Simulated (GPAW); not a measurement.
## Geometry or basis: what sets the conductance of a Li chain with CO on top of one atom

Aim: the conductance of a Li chain with CO on top of one atom after relaxation, and whether geometry, basis or functional moves it most.

Method: GPAW LCAO, PAW setups; relaxation of the junction within the symmetry of its start, lead ends held, in the first sound run; inputs show where later runs differ, in GPAW 26.7.0.

### 1. Set-up

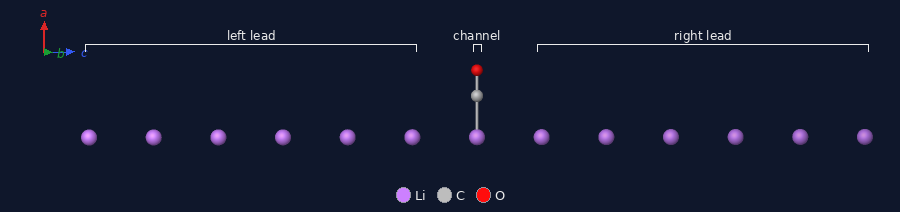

Start, viewed from the side, with the c axis across the page; lithium purple, carbon light grey, oxygen red.

The cell holds 15 atoms: 13 Li, 1 C and 1 O. Its edges and angles: a = 9.000 Å, b = 9.000 Å, c = 38.350 Å, α = 90.0°, β = 90.0°, γ = 90.0°. Regions: left lead, 6 atoms (6 Li); channel, 3 atoms (1 Li, 1 C and 1 O); right lead, 6 atoms (6 Li). Vacuum lies along a and b. The structure is stacked along c, and the current runs across the ab planes.

### 2. Relaxing the atoms

Transmission follows bond lengths closely, so the atoms between the held lead ends are relaxed first, within whatever symmetry the start has.

Contents of run.py:

```python
import json
from ase import Atoms
from ase.constraints import FixAtoms
from ase.optimize import BFGS
from gpaw import GPAW, FermiDirac

device = Atoms(
    ['Li', 'Li', 'Li', 'Li', 'Li', 'Li', 'Li', 'C', 'O', 'Li', 'Li', 'Li', 'Li', 'Li', 'Li'],
    positions=[
        [4.50000, 4.50000, 1.47500],
        [4.50000, 4.50000, 4.42500],
        [4.50000, 4.50000, 7.37500],
        [4.50000, 4.50000, 10.32500],
        [4.50000, 4.50000, 13.27500],
        [4.50000, 4.50000, 16.22500],
        [4.50000, 4.50000, 19.17500],
        [6.37370, 4.50000, 19.17500],
        [7.53370, 4.50000, 19.17500],
        [4.50000, 4.50000, 22.12500],
        [4.50000, 4.50000, 25.07500],
        [4.50000, 4.50000, 28.02500],
        [4.50000, 4.50000, 30.97500],
        [4.50000, 4.50000, 33.92500],
        [4.50000, 4.50000, 36.87500]],
    cell=[[9.0, 0.0, 0.0], [0.0, 9.0, 0.0], [0.0, 0.0, 38.35]],
    pbc=True)

device.set_constraint(FixAtoms([0, 1, 2, 3, 4, 10, 11, 12, 13, 14]))
device.calc = GPAW(mode='lcao', basis='dzp', xc='PBE', h=0.18,
                   kpts={'size': (1, 1, 2), 'gamma': True},
                   symmetry={'tolerance': 1e-3, 'extra_ids': [1, 1, 1, 1, 1, 0, 0, 0, 0, 0, 1, 1, 1, 1, 1]},
                   occupations=FermiDirac(0.1), maxiter=250,
                   mixer=dict(beta=0.1, nmaxold=8, weight=100.0),
                   convergence=dict(density=0.0001), txt='relax.txt')
path = []
opt = BFGS(device, maxstep=0.15)
opt.attach(lambda: path.append((device.get_potential_energy(), device.positions.tolist(), device.get_forces().tolist())))
relaxed = bool(opt.run(fmax=0.05, steps=50))
json.dump(dict(relaxed=relaxed, path=path, positions=device.positions.tolist(), moments=device.get_magnetic_moments().tolist(),
               forces=device.get_forces(apply_constraint=False).tolist()), open('result.json', 'w'))
```

Started as:

```
> OMP_NUM_THREADS=1 OPENBLAS_NUM_THREADS=1 python run.py
```

Log:

```text
Step          Energy          fmax
BFGS:    0      -24.713200        1.634148
BFGS:    1      -24.719036        2.230291
BFGS:    2      -24.752243        0.810918
BFGS:    3      -24.775828        0.517963
BFGS:    4      -24.784925        0.290784
BFGS:    5      -24.786631        0.096417
BFGS:    6      -24.786866        0.056199
BFGS:    7      -24.787371        0.173146
BFGS:    8      -24.788446        0.307865
BFGS:    9      -24.791624        0.479885
BFGS:   10      -24.803858        1.045009
BFGS:   11      -24.820320        1.560620
BFGS:   12      -24.831422        1.630161
BFGS:   13      -24.855624        1.426061
BFGS:   14      -24.884264        0.310492
BFGS:   15      -24.892210        0.161622
BFGS:   16      -24.892775        0.071012
BFGS:   17      -24.893030        0.068695
BFGS:   18      -24.893526        0.176255
BFGS:   19      -24.894710        0.345388
BFGS:   20      -24.896789        0.470474
BFGS:   21      -24.898593        0.414602
BFGS:   22      -24.899462        0.192800
BFGS:   23      -24.899705        0.009973
```

The job ended after 18 min (1 thread of Intel Xeon Platinum 8375C at 2.90GHz (Ice Lake), shared host; peak memory 1.5 GiB).

The steps of the relaxation (22 of 24):

| step | energy less that of the first step (eV) | largest force (eV/Å) |
| --- | --- | --- |
| 1 | 0.0000 | 1.6341 |
| 2 | -0.0052 | 2.2303 |
| 3 | -0.0386 | 0.8109 |
| 4 | -0.0621 | 0.5180 |
| 5 | -0.0711 | 0.2908 |
| 6 | -0.0726 | 0.0964 |
| 8 | -0.0733 | 0.1731 |
| 9 | -0.0744 | 0.3079 |
| 10 | -0.0778 | 0.4799 |
| 11 | -0.0913 | 1.0450 |
| 12 | -0.1091 | 1.5606 |
| 13 | -0.1214 | 1.6302 |
| 14 | -0.1465 | 1.4261 |
| 15 | -0.1771 | 0.3105 |
| 16 | -0.1844 | 0.1616 |
| 17 | -0.1851 | 0.0710 |
| 19 | -0.1859 | 0.1763 |
| 20 | -0.1872 | 0.3454 |
| 21 | -0.1893 | 0.4705 |
| 22 | -0.1911 | 0.4146 |
| 23 | -0.1919 | 0.1928 |
| 24 | -0.1921 | 0.0100 |

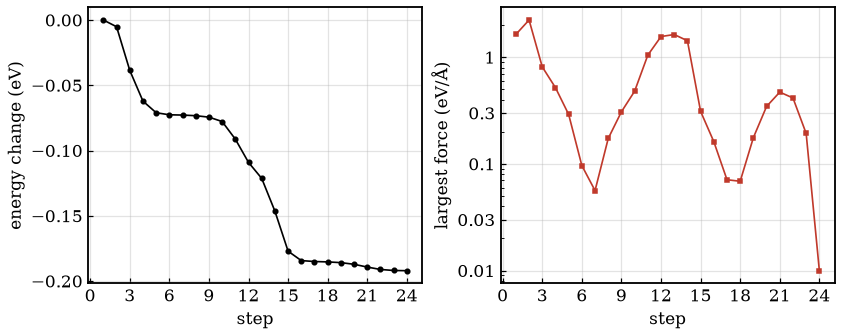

Energy and largest force along the relaxation.

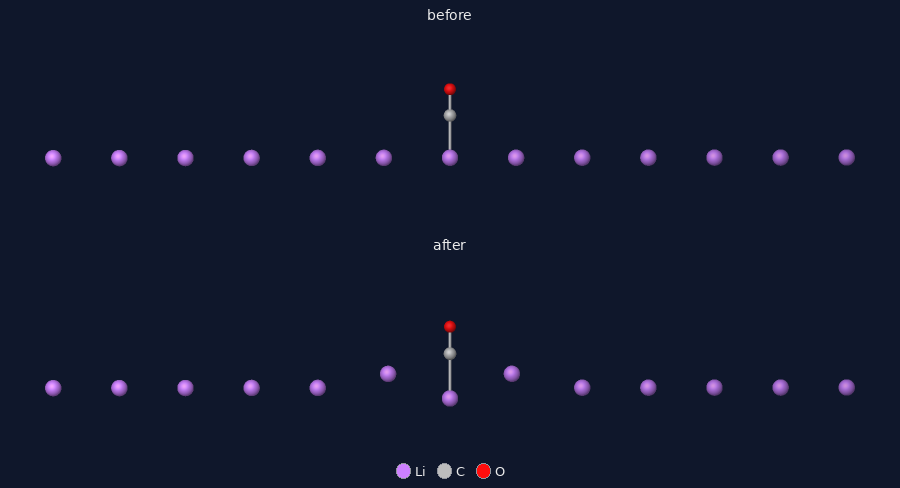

Before and after, at one scale.

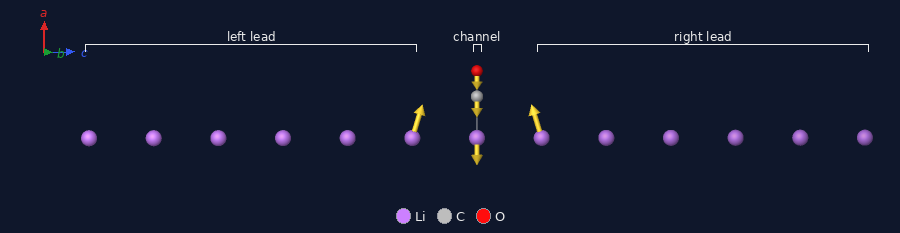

Displacements in the relaxation, exaggerated; the longest in the cell stands for 0.65 Å.

The atoms that moved most (Å):

| atom | dx | dy | dz | length |
| --- | --- | --- | --- | --- |
| Li10 | 0.619 | 0.000 | -0.189 | 0.647 |
| Li6 | 0.619 | 0.000 | 0.189 | 0.647 |
| Li7 | -0.473 | 0.000 | 0.000 | 0.473 |
| C8 | -0.361 | 0.000 | 0.000 | 0.361 |
| O9 | -0.329 | 0.000 | 0.000 | 0.329 |

The relaxation lowered the energy of the cell by 0.192 eV (energies extrapolated to zero smearing; the optimiser's log prints free energies). The largest force left on a free atom is 0.0100 eV/Å.

### 3. GPAW, dzp

Localised orbitals split the wire into layers that couple to their neighbours alone, which is what the Green's function method needs; double zeta with polarisation is the usual level for numbers.

This step: GPAW LCAO, PAW setups; Landauer transmission from Green's functions with principal layers (ASE), zero bias (GPAW 26.7.0).

Contents of run.py:

```python
import json
import numpy as np
from ase import Atoms
from ase.transport.calculators import TransportCalculator
from gpaw import GPAW, FermiDirac
from gpaw.lcao.tools import get_lcao_hamiltonian
from scipy.linalg import eigh

# The junction with lead layers at both ends, along the third cell vector
device = Atoms(
    ['Li', 'Li', 'Li', 'Li', 'Li', 'Li', 'Li', 'C', 'O', 'Li', 'Li', 'Li', 'Li', 'Li', 'Li'],
    positions=[
        [4.50000, 4.50000, 1.47500],
        [4.50000, 4.50000, 4.42500],
        [4.50000, 4.50000, 7.37500],
        [4.50000, 4.50000, 10.32500],
        [4.50000, 4.50000, 13.27500],
        [5.11854, 4.50000, 16.41438],
        [4.02738, 4.50000, 19.17500],
        [6.01252, 4.50000, 19.17500],
        [7.20497, 4.50000, 19.17500],
        [5.11854, 4.50000, 21.93562],
        [4.50000, 4.50000, 25.07500],
        [4.50000, 4.50000, 28.02500],
        [4.50000, 4.50000, 30.97500],
        [4.50000, 4.50000, 33.92500],
        [4.50000, 4.50000, 36.87500]],
    cell=[[9.0, 0.0, 0.0], [0.0, 9.0, 0.0], [0.0, 0.0, 38.35]],
    pbc=True)

# One principal layer of the lead: the first 3 atoms of the device
lead = Atoms(
    ['Li', 'Li', 'Li'],
    positions=[
        [4.50000, 4.50000, 1.47500],
        [4.50000, 4.50000, 4.42500],
        [4.50000, 4.50000, 7.37500]],
    cell=[[9.0, 0.0, 0.0], [0.0, 9.0, 0.0], [0.0, 0.0, 8.85]],
    pbc=True)

settings = dict(mode='lcao', basis='dzp', xc='PBE', h=0.18,
                occupations=FermiDirac(0.1), maxiter=250,
                mixer=dict(beta=0.1, nmaxold=8, weight=100.0),
                convergence=dict(density=0.0001))
energies = np.arange(-2, 2 + 1e-9, 0.025)
eta = 0.0001
n1, n2 = 1, 1
# k and -k transmit alike, so half of the mesh across the current serves
mesh = [(i, j) for i in range(n1) for j in range(n2) if (i, j) <= (-i % n1, -j % n2)]
weights = np.array([1 if (i, j) == (-i % n1, -j % n2) else 2 for i, j in mesh]) / (n1 * n2)

# [... helper functions left out ...]
fermi_lead = ground_state(lead, (1, 1, 13), 'lead.txt')
fermi_device = ground_state(device, (1, 1, 2), 'device.txt')
# [... loop over the mesh left out, but for ...]
        # Shift the lead onto the potential of the device's first layer
        shift = ((H[:, 0, 0] - H0[:, 0, 0]) / S0[0, 0]).real.mean()
# [...]
kT = 8.617333e-5 * 300
bias = [0.1, 0.2, 0.5, 1.0, 1.5, 2.0]
# [... integrals and printing left out ...]
```

Log:

```text
basis functions: device 91, principal layer 15
Fermi level: lead -2.7382 eV, device -2.5609 eV; lead shifted by -0.0012 eV
largest coupling past the next layer 1.28e-08 eV, largest misfit of the first layer 0.003 eV
  E-E_F (eV)   T (one spin)  channels
    -2.000    2.0383e-17    0.0000
    -1.975    2.0254e-17    0.0000
    -1.950    2.0122e-17    0.0000
    -1.925    1.9990e-17    0.0000
    -1.900    1.9856e-17    0.0000
    -1.875    1.9721e-17    0.0000
    -1.850    1.9585e-17    0.0000
    -1.825    1.9448e-17    0.0000
    -1.800    1.9309e-17    0.0000
    -1.775    1.9171e-17    0.0000
    -1.750    1.9031e-17    0.0000
    -1.725    1.8891e-17    0.0000
    -1.700    1.8751e-17    0.0000
    -1.675    1.8611e-17    0.0000
    -1.650    1.8472e-17    0.0000
    -1.625    1.8333e-17    0.0000
[...]
1.825    1.8907e-03    1.0000
     1.850    1.7876e-03    1.0000
     1.875    1.6660e-03    1.0000
     1.900    1.5302e-03    1.0000
     1.925    1.3849e-03    1.0000
     1.950    1.2342e-03    1.0000
     1.975    1.0819e-03    1.0000
     2.000    9.3180e-04    1.0000
conductance at 300 K: 0.92385 G0 a cell; thermopower 0.3456 uV/K
current from the zero-bias T(E) at 0.1 V: 7.1562 uA
current from the zero-bias T(E) at 0.2 V: 14.302 uA
current from the zero-bias T(E) at 0.5 V: 35.552 uA
current from the zero-bias T(E) at 1.0 V: 69.072 uA
current from the zero-bias T(E) at 1.5 V: 95.863 uA
current from the zero-bias T(E) at 2.0 V: 104.39 uA
```

Elapsed: 85 s, on 1 thread; peak memory 1.6 GiB.

Numbers from this step:

```
conductance                                             : 0.9238 G₀
largest coupling past the next principal layer          : 1.28e-8 eV
largest misfit of the first principal layer             : 0.002566 eV
shift that aligns the lead                              : -0.001162 eV
basis functions of the junction                         : 91
basis functions of a principal layer                    : 15
transmission at the Fermi level (one spin)              : 0.9245
open channels of the lead at the Fermi level (one spin) : 1
```

One spin. The transmission, zone mean by energy, zero at the Fermi level:

| energy (eV) | transmission, zone mean |
| --- | --- |
| -2.0000 | 0 |
| -1.7500 | 0 |
| -1.5000 | 0 |
| -1.2500 | 0 |
| -1.0000 | 0 |
| -0.7500 | 0.588 |
| -0.5000 | 0.788 |
| -0.2500 | 0.912 |
| -0.0750 | 0.926 |
| 0.0000 | 0.924 |
| 0.2500 | 0.899 |
| 0.5000 | 0.831 |
| 0.7500 | 0.592 |
| 1.0000 | 0.168 |
| 1.2500 | 0.0111 |
| 1.5000 | 3.4e-4 |
| 1.7500 | 0.00204 |
| 2.0000 | 9.3e-4 |

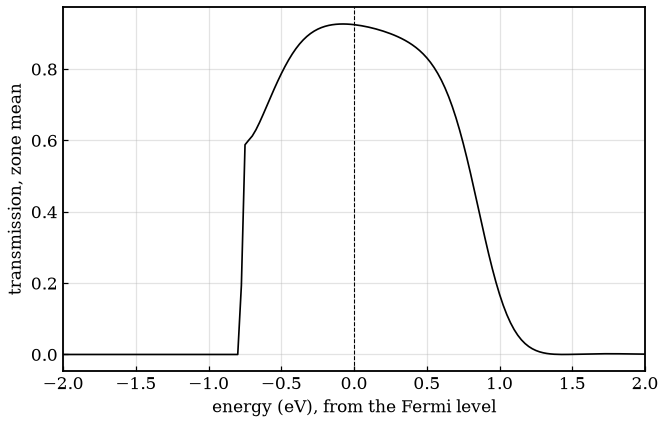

Transmission, zone mean against energy.

Crossings of the lead's bands, unfolded to its shortest repeat. Open channels, zone mean against energy, zero at the Fermi level:

| energy (eV) | open channels, zone mean |
| --- | --- |
| -1.0000 | 0 |
| -0.7500 | 1 |
| -0.5000 | 1 |
| -0.2500 | 1 |
| 0.0000 | 1 |
| 0.2500 | 1 |
| 0.5000 | 1 |
| 0.7500 | 1 |
| 1.0000 | 1 |
| 1.2500 | 1 |
| 1.5000 | 1 |
| 1.7500 | 1 |
| 2.0000 | 1 |

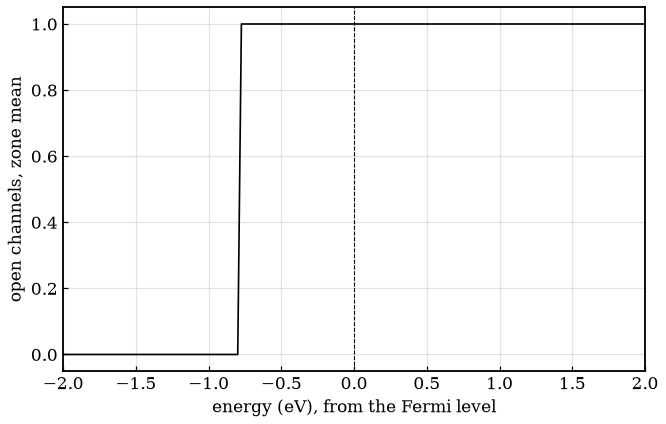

Open channels, zone mean, plotted against energy.

Not self-consistent under bias; the bias window is split evenly. Current through one cell, from the zero-bias transmission against bias:

| bias (V) | current through one cell, from the zero-bias transmission (μA) |
| --- | --- |
| 0.100 | 7.16 |
| 0.200 | 14.3 |
| 0.500 | 35.6 |
| 1.000 | 69.1 |
| 1.500 | 95.9 |
| 2.000 | 104 |

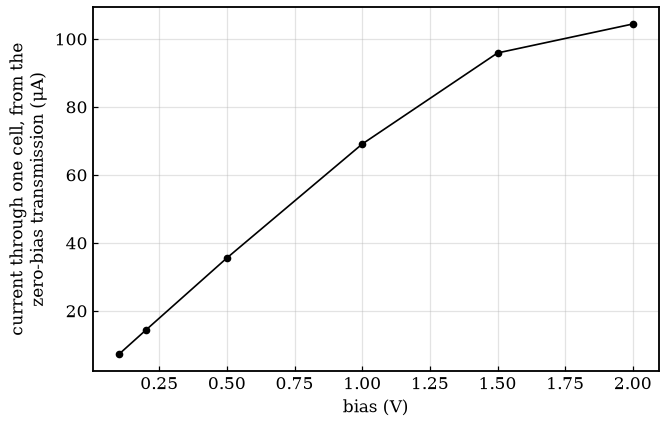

Current through one cell, from the zero-bias transmission against bias.

Transmission of the three most open eigenchannels against energy, zero at the Fermi level:

| energy (eV) | channel 1 | channel 2 = channel 3 |
| --- | --- | --- |
| -1.000 | 0 | 0 |
| -0.500 | 0.788 | 0 |
| 0.000 | 0.924 | 0 |
| 0.500 | 0.831 | 0 |
| 1.000 | 0.168 | 0 |
| 1.500 | 3.4e-4 | 0 |
| 2.000 | 9.3e-4 | 0 |

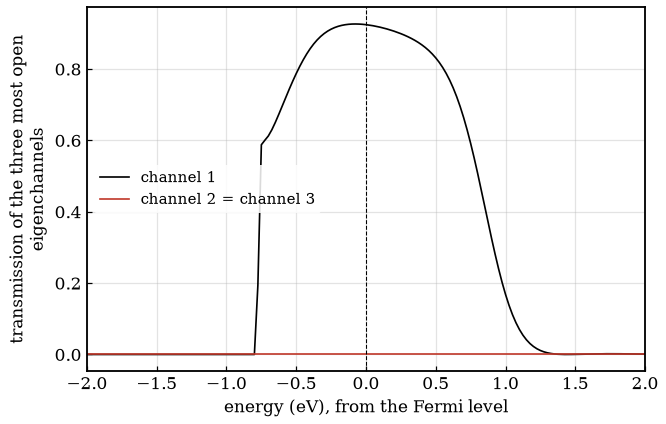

Transmission of the three most open eigenchannels against energy.

Couplings past the next layer reach 1.3e-8 eV, small enough to drop; the matrix elements of the cell's first layer differ from the bulk lead's by up to 0.0026 eV. That layer keeps its own values in the calculation, and only beyond it is the lead taken as perfect. The Fermi levels of lead and junction count from different zeros of potential, one for each periodic cell; with both set to zero, the small remaining shift is what aligns them. By hand: G = 0.9238 × 77.48 μS = 71.6 μS, a resistance of 14.0 kΩ; at 0.1 V a linear junction would pass 7.16 μA, and the integral over the bias window gives 7.16 μA.

(Part 1 of 3 ends here.)

[Logs are printed without paths, hosts, clocks, repeated set-up lines and the standing remarks that a program may print on its own settings, such as how far it seeks lower states.]

[Hosts, paths, dates, database ids (printed as entryN), source tags and the programs' standing remarks are cut or masked in the printed files.]
